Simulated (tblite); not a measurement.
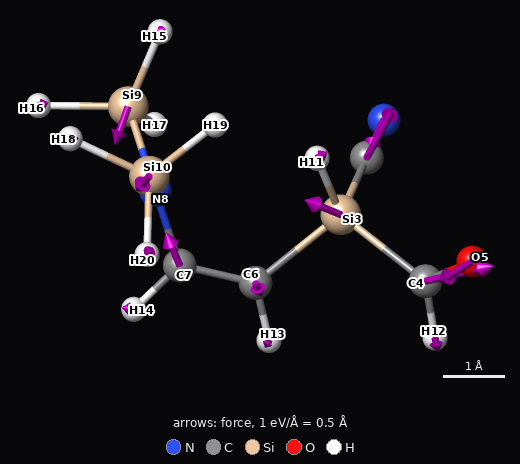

Starting geometry of C$_{4}$H$_{10}$N$_{2}$OSi$_{3}$ with the computed forces as purple arrows. A ball-and-stick model, seen from a free direction.

These are results of tblite, GFN2-xTB geometry optimisation, gas phase, not measurements. 

### Is this structure relaxed? If not, where do the atoms go?

It isn't relaxed: the largest force vector, on a C atom, is 3.21 eV/Å. The final displacements have little in common with the starting forces (cosine between the two patterns 0.07). After 221 geometry steps the energy has fallen by 0.590 eV. An H atom moves most after the best rigid fit: 2.60 Å. Largest moves by element: H 2.60 Å, Si 1.39 Å, N 1.23 Å, O 0.98 Å, C 0.80 Å. Near-neighbour distances that change, for instance: C–Si 1.853 → 1.925 Å, C–Si 1.819 → 1.876 Å, C–N 1.426 → 1.370 Å, N–Si 1.806 → 1.763 Å. Bond angles that change, for instance: C–Si–H 108.0° → 121.0°, C–Si–C 110.2° → 101.9°, C–C–N 123.0° → 131.2°. Among other motions, groups turn about C–N by about 70°, N–Si by about 50°, N–Si by about 45°. The run took 9.8 s on 1 thread of Intel(R) Xeon(R) Processor @ 2.50GHz (shared host).
